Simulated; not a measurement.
CH5NOSi (SMILES N=C(O)[SiH3])

The calculation's input:

```
crystal:
  periodic: [false, false, false]
  atoms:
    - {symbol: N, position_ang: [0.551205, 1.216412, -1.085435]}
    - {symbol: C, position_ang: [0.457253, 0.489156, -0.054702]}
    - {symbol: O, position_ang: [1.285905, 0.703265, 0.985042]}
    - {symbol: Si, position_ang: [-0.752500, -0.944990, 0.251778]}
    - {symbol: H, position_ang: [-0.125657, 0.956090, -1.795603]}
    - {symbol: H, position_ang: [1.859618, 1.445138, 0.735391]}
    - {symbol: H, position_ang: [-1.602204, -1.052761, -0.960222]}
    - {symbol: H, position_ang: [0.002638, -2.204001, 0.464106]}
    - {symbol: H, position_ang: [-1.587758, -0.654510, 1.442645]}
basis:
  gaussian: {orbitals: def2-TZVPP}
hamiltonian: {xc: pbe0, dispersion: d4}
output: {orbitals: {seedname: orbitals}}
```

Command:

```sh
dft run in.yaml --threads 2 --pin off --events-out ev --progress --plain --max-ram 4352MiB
```

Geometry: PBE0-D4/def2-TZVP.

Level of theory: RKS PBE0-D4/def2-TZVPP.

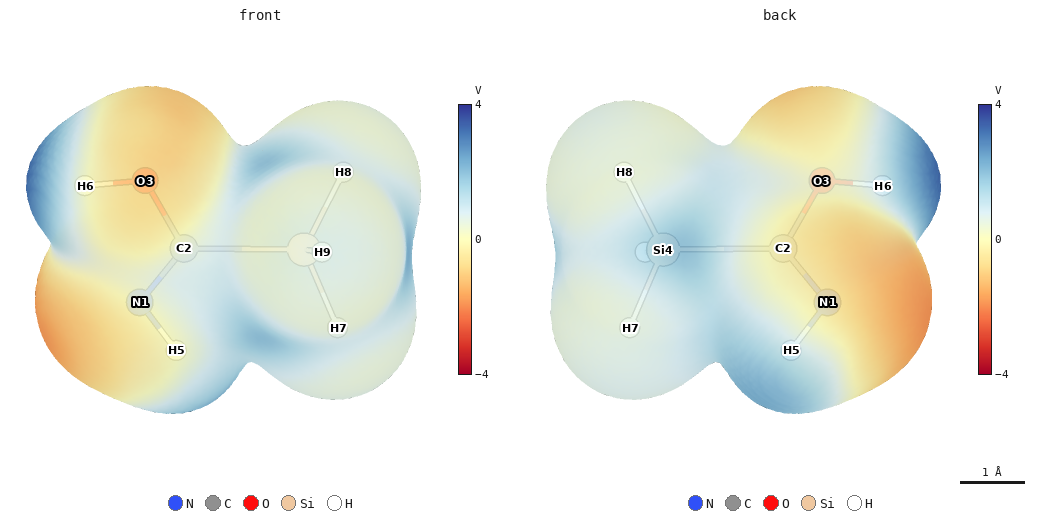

Figure 1. The molecular electrostatic potential painted on the density surface at 0.004 e/bohr³, seen from the front and from behind; the colour scale runs from red (negative) to blue (positive).

### Which sites attract a positive test charge, and which a negative one?

A positive charge is drawn to the negative regions and a negative charge to the positive ones. The most negative region (about −1.8 V) lies over N1, the most positive (about +3.2 V) over H6. N1 is a likely acceptor of a hydrogen bond.

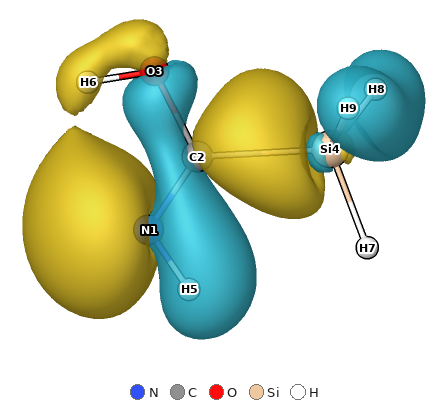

Figure 2. The HOMO at ±0.08 Å⁻³ᐟ² (yellow and cyan are the two phases), seen at a tilt.

### Where does this orbital lie, and at what energy?

By Hirshfeld shares it lies mainly on N1 (about 60 %), C2 (about 15 %) and Si4 (about 10 %). Its energy is −7.87 eV.

The PBE0-D4/def2-TZVPP single point behind this (9 atoms in its input) took 2 s on 2 threads of Intel Xeon 6975P-C. The host was shared with other jobs. The program was a development build.
